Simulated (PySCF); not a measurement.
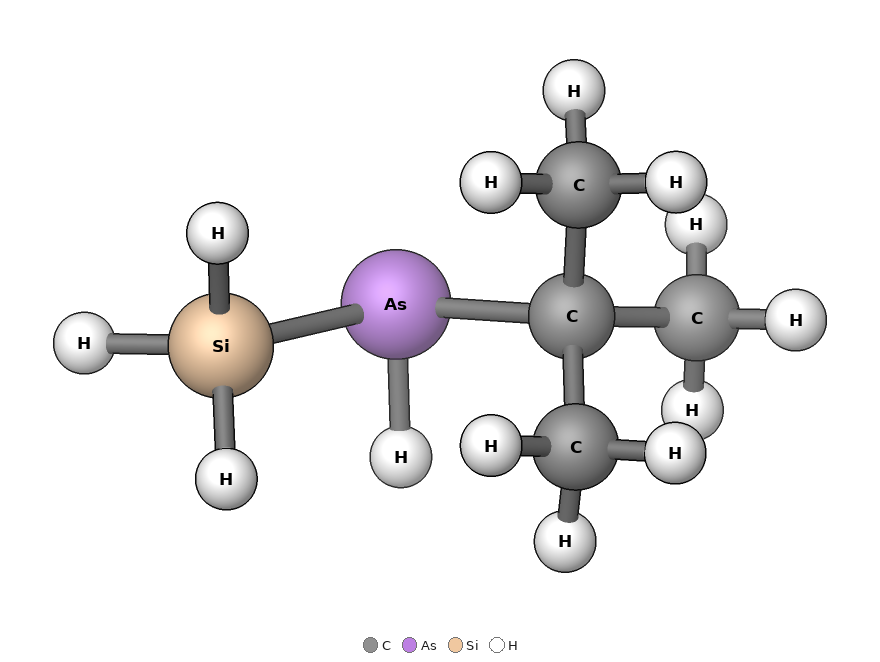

The geometry was computed by an optimisation with GFN2-xTB. No frequency run is at hand to confirm it as a minimum. Method: CAM-B3LYP/def2-SVPD, gas phase (PySCF 2.14.0). Excitations: vertical, linear response.

What is the HOMO energy (Kohn–Sham orbital)?

−8.16 eV.

What is the HOMO–LUMO gap?

9.09 eV.

Estimate the lowest vertical singlet excitation.

5.79 eV.

Give the brightest of the 8 lowest singlets at this level.

6.47 eV.

The geometry is semi-empirical. Around As, Si such bond lengths and angles can be off by a tenth of an ångström or more and by several degrees, and values that hang on the shape move with them.

The TDDFT CAM-B3LYP/def2-SVPD run behind this (19 atoms in its input) took 2.1 min of wall time on one thread of Arm Neoverse N1, with a peak memory of 1.2 GiB. The host was shared with other jobs.
